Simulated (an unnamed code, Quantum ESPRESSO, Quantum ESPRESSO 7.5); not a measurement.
# Evanescent states of SrHfO3, cubic perovskite type, lattice constant set to 3.915 Å

Wanted: the complex band structure of SrHfO3, cubic perovskite type, lattice constant set to 3.915 Å, as for a tunnel barrier.

Program: Quantum ESPRESSO 7.5. Level of theory: plane-wave DFT, LDA, JTH PAW pseudopotentials (cross-check by the unnamed code with PAW datasets). Results are calculated unless marked as measured.

The structure was built from a prototype and need not be the compound's stable phase.

## 1. Set-up

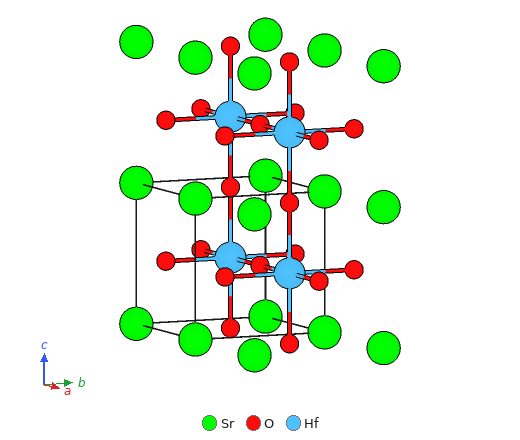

The cell as given, from the side, with the c axis up (strontium green, oxygen red, hafnium blue). 2×1×2 cells are drawn. Some periodic images of atoms are drawn too.

Coordinates:

```cif
data_structure
_symmetry_space_group_name_H-M 'P 1'
_symmetry_Int_Tables_number 1
_cell_length_a 3.9150
_cell_length_b 3.9150
_cell_length_c 3.9150
_cell_angle_alpha 90.000
_cell_angle_beta 90.000
_cell_angle_gamma 90.000
_cell_volume 60.01
loop_
_atom_site_label
_atom_site_type_symbol
_atom_site_fract_x
_atom_site_fract_y
_atom_site_fract_z
_atom_site_occupancy
Sr1 Sr 0.00000 0.00000 0.00000 1
O2 O 0.50000 0.50000 0.00000 1
Hf3 Hf 0.50000 0.50000 0.50000 1
O4 O 0.50000 0.00000 0.50000 1
O5 O 0.00000 0.50000 0.50000 1
```

## 2. Ground state

pwcond needs a cell whose third axis lies along the current and stands perpendicular to the other two.

File scf.in:

```
&control
  prefix = 'scf'
  outdir = './out'
  pseudo_dir = './pseudo'
  calculation = 'scf'
  tprnfor = .true.
/
&system
  ibrav = 0
  nat = 5
  ntyp = 3
  ecutwfc = 45
  ecutrho = 360
  occupations = 'fixed'
  nbnd = 24
/
&electrons
  conv_thr = 1e-09
  mixing_beta = 0.6
  electron_maxstep = 120
/
ATOMIC_SPECIES
  Sr  87.6200  Sr.LDA_PW-JTH.UPF
  O   15.9990  O.LDA_PW-JTH.UPF
  Hf  178.4900  Hf.LDA_PW-JTH.UPF
CELL_PARAMETERS angstrom
  3.91500000000000 0.00000000000000 0.00000000000000
  0.00000000000000 3.91500000000000 0.00000000000000
  0.00000000000000 0.00000000000000 3.91500000000000
ATOMIC_POSITIONS crystal
  Sr  0.000000000000 0.000000000000 0.000000000000
  O   0.500000000000 0.500000000000 0.000000000000
  Hf  0.500000000000 0.500000000000 0.500000000000
  O   0.500000000000 0.000000000000 0.500000000000
  O   0.000000000000 0.500000000000 0.500000000000
K_POINTS automatic
  6 6 6 0 0 0
```

The run is started by

```
$ OMP_NUM_THREADS=1 mpirun -n 2 pw.x -nk 2 -in scf.in > scf.out
```

Output:

```text
Program PWSCF v.7.5 starts
[citation notice left out]

     Parallel version (MPI & OpenMP), running on       2 processor cores
     Number of MPI processes:                 2
     Threads/MPI process:                     1

     MPI processes distributed on     1 nodes
[...]
Current dimensions of program PWSCF are:
     Max number of different atomic species (ntypx) = 10
     Max number of k-points (npk) =  40000
     Max angular momentum in pseudopotentials (lmaxx) =  4
     file Sr.LDA_PW-JTH.UPF: wavefunction(s)  5S 0P 4D 0D renormalized
     file O.LDA_PW-JTH.UPF: wavefunction(s)  0S 2P 0P renormalized
     file Hf.LDA_PW-JTH.UPF: wavefunction(s)  5S 5P 6P 5D 0D renormalized
     Message from routine setup:
     using ibrav=0 with symmetry is DISCOURAGED, use correct ibrav instead

     K-points division:     npool     =       2
     Subspace diagonalization in iterative solution of the eigenvalue problem:
     a serial algorithm will be used

     G-vector sticks info
     --------------------
     sticks:   dense  smooth     PW     G-vecs:    dense   smooth      PW
     Sum        1565     777    241                46753    16519    2801

     Using Slab Decomposition

     bravais-lattice index     =            0
     lattice parameter (alat)  =       7.3983  a.u.
     unit-cell volume          =     404.9411 (a.u.)^3
     number of atoms/cell      =            5
     number of atomic types    =            3
     number of electrons       =        40.00
     number of Kohn-Sham states=           24
     kinetic-energy cutoff     =      45.0000  Ry
     charge density cutoff     =     360.0000  Ry
     scf convergence threshold =      1.0E-09
     mixing beta               =       0.6000
     number of iterations used =            8  plain     mixing
     Exchange-correlation= SLA PW NOGX NOGC
                           (   1   4   0   0   0   0   0)

     celldm(1)=   7.398278  celldm(2)=   0.000000  celldm(3)=   0.000000
     celldm(4)=   0.000000  celldm(5)=   0.000000  celldm(6)=   0.000000

     crystal axes: (cart. coord. in units of alat)
               a(1) = (   1.000000   0.000000   0.000000 )
               a(2) = (   0.000000   1.000000   0.000000 )
               a(3) = (   0.000000   0.000000   1.000000 )

     reciprocal axes: (cart. coord. in units 2 pi/alat)
               b(1) = (  1.000000  0.000000  0.000000 )
               b(2) = (  0.000000  1.000000  0.000000 )
               b(3) = (  0.000000  0.000000  1.000000 )

     PseudoPot. # 1 for Sr read from file:
     ./pseudo/Sr.LDA_PW-JTH.UPF
     Pseudo is Projector augmented-wave + core cor, Zval = 10.0
     Generated using ATOMPAW code
     Shape of augmentation charge: SINC**2
     Using radial grid of 1068 points,  6 beta functions with:
                l(1) =   0
                l(2) =   0
                l(3) =   1
                l(4) =   1
                l(5) =   2
                l(6) =   2
     Q(r) pseudized with 0 coefficients

     PseudoPot. # 2 for O  read from file:
     ./pseudo/O.LDA_PW-JTH.UPF
     Pseudo is Projector augmented-wave + core cor, Zval =  6.0
     Generated using ATOMPAW code
     Shape of augmentation charge: SINC**2
     Using radial grid of  943 points,  4 beta functions with:
                l(1) =   0
                l(2) =   0
                l(3) =   1
                l(4) =   1
     Q(r) pseudized with 0 coefficients

     PseudoPot. # 3 for Hf read from file:
     ./pseudo/Hf.LDA_PW-JTH.UPF
     Pseudo is Projector augmented-wave + core cor, Zval = 12.0
     Generated using ATOMPAW code
     Shape of augmentation charge: SINC**2
     Using radial grid of 1119 points,  6 beta functions with:
                l(1) =   0
                l(2) =   0
                l(3) =   1
                l(4) =   1
                l(5) =   2
                l(6) =   2
     Q(r) pseudized with 0 coefficients

     atomic species   valence    mass     pseudopotential
     Sr               10.00    87.62000     Sr( 1.00)
     O                 6.00    15.99900     O ( 1.00)
     Hf               12.00   178.49000     Hf( 1.00)

     48 Sym. Ops., with inversion, found

   Cartesian axes

     site n.     atom                  positions (alat units)
         1        Sr     tau(   1) = (   0.0000000   0.0000000   0.0000000  )
         2        O      tau(   2) = (   0.5000000   0.5000000   0.0000000  )
         3        Hf     tau(   3) = (   0.5000000   0.5000000   0.5000000  )
         4        O      tau(   4) = (   0.5000000   0.0000000   0.5000000  )
         5        O      tau(   5) = (   0.0000000   0.5000000   0.5000000  )

     number of k points=    20
                       cart. coord. in units 2pi/alat
        k(    1) = (   0.0000000   0.0000000   0.0000000), wk =   0.0092593
        k(    2) = (   0.0000000   0.0000000   0.1666667), wk =   0.0555556
        k(    3) = (   0.0000000   0.0000000   0.3333333), wk =   0.0555556
        k(    4) = (   0.0000000   0.0000000  -0.5000000), wk =   0.0277778
        k(    5) = (   0.0000000   0.1666667   0.1666667), wk =   0.1111111
        k(    6) = (   0.0000000   0.1666667   0.3333333), wk =   0.2222222
        k(    7) = (   0.0000000   0.1666667  -0.5000000), wk =   0.1111111
        k(    8) = (   0.0000000   0.3333333   0.3333333), wk =   0.1111111
        k(    9) = (   0.0000000   0.3333333  -0.5000000), wk =   0.1111111
        k(   10) = (   0.0000000  -0.5000000  -0.5000000), wk =   0.0277778
[...]
k(   20) = (  -0.5000000  -0.5000000  -0.5000000), wk =   0.0092593

     Dense  grid:    46753 G-vectors     FFT dimensions: (  45,  45,  45)

     Smooth grid:    16519 G-vectors     FFT dimensions: (  32,  32,  32)

     Estimated max dynamical RAM per process >     112.30 MB

     Estimated total dynamical RAM >     213.19 MB

     Check: negative core charge=   -0.000002

     Initial potential from superposition of free atoms

     starting charge      39.9741, renormalised to      40.0000
     Starting wfcs are   60 randomized atomic wfcs
     Checking if some PAW data can be deallocated...

     total cpu time spent up to now is        1.4 secs

     per-process dynamical memory:    46.5 Mb

     Self-consistent Calculation

     iteration #  1     ecut=    45.00 Ry     beta= 0.60
     Davidson diagonalization with overlap
     ethr =  1.00E-02,  avg # of iterations =  2.0

     total cpu time spent up to now is        2.0 secs

     total energy              =   -1053.31676736 Ry
     estimated scf accuracy    <       1.58204501 Ry

     iteration #  2     ecut=    45.00 Ry     beta= 0.60
[...]
total energy              =   -1053.79432677 Ry
     estimated scf accuracy    <       1.18374116 Ry

     iteration #  3     ecut=    45.00 Ry     beta= 0.60
[...]
total energy              =   -1054.01397301 Ry
     estimated scf accuracy    <       0.00949058 Ry

     iteration #  4     ecut=    45.00 Ry     beta= 0.60
[...]
total energy              =   -1054.01737645 Ry
     estimated scf accuracy    <       0.00476781 Ry

     iteration #  5     ecut=    45.00 Ry     beta= 0.60
[...]
total energy              =   -1054.01844159 Ry
     estimated scf accuracy    <       0.00002411 Ry

     iteration #  6     ecut=    45.00 Ry     beta= 0.60
[...]
total energy              =   -1054.01845690 Ry
     estimated scf accuracy    <       0.00002063 Ry

     iteration #  7     ecut=    45.00 Ry     beta= 0.60
[...]
total energy              =   -1054.01845988 Ry
     estimated scf accuracy    <       0.00000054 Ry

     iteration #  8     ecut=    45.00 Ry     beta= 0.60
[...]
total energy              =   -1054.01846002 Ry
     estimated scf accuracy    <       0.00000125 Ry

     iteration #  9     ecut=    45.00 Ry     beta= 0.60
[...]
total energy              =   -1054.01846031 Ry
     estimated scf accuracy    <          7.4E-09 Ry

     iteration # 10     ecut=    45.00 Ry     beta= 0.60
[...]
total energy              =   -1054.01846031 Ry
     estimated scf accuracy    <          9.4E-09 Ry

     iteration # 11     ecut=    45.00 Ry     beta= 0.60
[...]
End of self-consistent calculation

          k = 0.0000 0.0000 0.0000 (  2103 PWs)   bands (ev):

   -47.5360 -21.4898 -16.6928 -16.6928 -16.6928  -6.0176  -5.2592  -5.2592
    -3.5244  -3.5244  -3.5244   9.1840   9.1840   9.1840   9.8811   9.8811
     9.8811  11.1443  11.1443  11.1443  14.9552  14.9552  14.9552  16.7898

          k = 0.0000 0.0000 0.1667 (  2052 PWs)   bands (ev):

   -47.5354 -21.4856 -16.7702 -16.6897 -16.6897  -6.0459  -5.2485  -5.0208
    -3.5165  -3.5165  -3.3410   8.7864   9.0686   9.0686   9.5599   9.5599
     9.6300  10.1066  11.0742  11.0742  15.1029  15.7735  15.7735  16.6236

          k = 0.0000 0.0000 0.3333 (  2040 PWs)   bands (ev):

   -47.5342 -21.4773 -16.9182 -16.6836 -16.6836  -6.2456  -5.2270  -4.2568
    -3.5008  -3.5008  -3.0312   7.4782   8.8124   8.8124   8.9243   9.0732
     9.0732   9.1980  11.0043  11.0043  15.4623  17.4762  17.4762  17.6533

          k = 0.0000 0.0000-0.5000 (  2088 PWs)   bands (ev):

   -47.5336 -21.4732 -16.9890 -16.6807 -16.6807  -6.3534  -5.2162  -3.7848
    -3.4930  -3.4930  -2.8954   6.6163   8.6169   8.6604   8.6604   8.8996
     8.8996   9.0073  10.9831  10.9831  15.6951  18.2219  18.2676  18.6319

          k = 0.0000 0.1667 0.1667 (  2063 PWs)   bands (ev):

   -47.5348 -21.4808 -16.7713 -16.7656 -16.6867  -5.9702  -5.0763  -5.0425
    -3.5067  -3.4273  -3.2663   8.2850   8.9440   9.0043   9.0056   9.2844
     9.8995   9.9897  10.3169  10.9794  15.8496  15.9559  16.0801  17.3535

          k = 0.0000 0.1667 0.3333 (  2050 PWs)   bands (ev):

   -47.5336 -21.4712 -16.9187 -16.7648 -16.6809  -6.0478  -5.0611  -4.4433
    -3.4870  -3.3138  -3.0499   7.4040   7.7841   8.6717   8.8086   8.8440
     9.2366   9.9545  10.1785  10.8865  16.2235  17.1808  17.5580  18.1132

[...]
highest occupied, lowest unoccupied level (ev):    11.1443   14.9552

!    total energy              =   -1054.01846031 Ry
     total all-electron energy =     -1054.018460 Ry
     estimated scf accuracy    <          5.6E-12 Ry

     The total energy is the sum of the following terms:
     one-electron contribution =     -41.72300026 Ry
     hartree contribution      =      47.66621384 Ry
     xc contribution           =     -60.31172196 Ry
     ewald contribution        =    -211.96399359 Ry
     one-center paw contrib.   =    -787.68595834 Ry

     convergence has been achieved in  11 iterations

     Forces acting on atoms (cartesian axes, Ry/au):

     atom    1 type  1   force =     0.00000000    0.00000000    0.00000000
     atom    2 type  2   force =     0.00000000    0.00000000    0.00000000
     atom    3 type  3   force =     0.00000000    0.00000000    0.00000000
     atom    4 type  2   force =     0.00000000    0.00000000    0.00000000
     atom    5 type  2   force =     0.00000000    0.00000000    0.00000000

     Total force =     0.000000     Total SCF correction =     0.000000

[...]
=------------------------------------------------------------------------------=
   JOB DONE.
=------------------------------------------------------------------------------=
```

It took 9.4 s on 2 MPI ranks of Intel Xeon 6975P-C (Granite Rapids), shared host; peak memory 0.21 GiB.

Read from the output:

* free energy: -14340.6517 eV
* valence top, on the run's zero: 11.14 eV
* conduction bottom, on the run's zero: 14.96 eV
* gap by band count: 3.811 eV

The program's own clock; routines nest. Time by routine:

```
  routine  wall time (s)  calls
    PWSCF           8.75      1
electrons            7.1      1
  c_bands           3.33     11
  cegterg           3.01    110
    h_psi           2.26    504
 sum_band           1.97     11
 vloc_psi           1.84    504
     fftw           1.81  18208
     newd           1.32     12
 init_run           1.28      1
  PAW_pot           0.54     12
   hinit0           0.47      1
  wfcinit           0.41      1
   calbec           0.31    654
```

The run needed 11 iterations to bring the estimated error under 1e-09 Ry.

(Part 1 of 4 ends here.)

[Logs are printed without paths, hosts, clocks, repeated set-up lines and the standing remarks that a program may print on its own settings, such as how far it seeks lower states.]

[Hosts, paths, dates, database ids (printed as entryN), source tags and the programs' standing remarks are cut or masked in the printed files.]

[Maps of the electrostatic potential energy from the unnamed code leave out the sawtooth potential of an applied field or a dipole correction, so their vacuum need not be flat; planar profiles and work functions include it.]
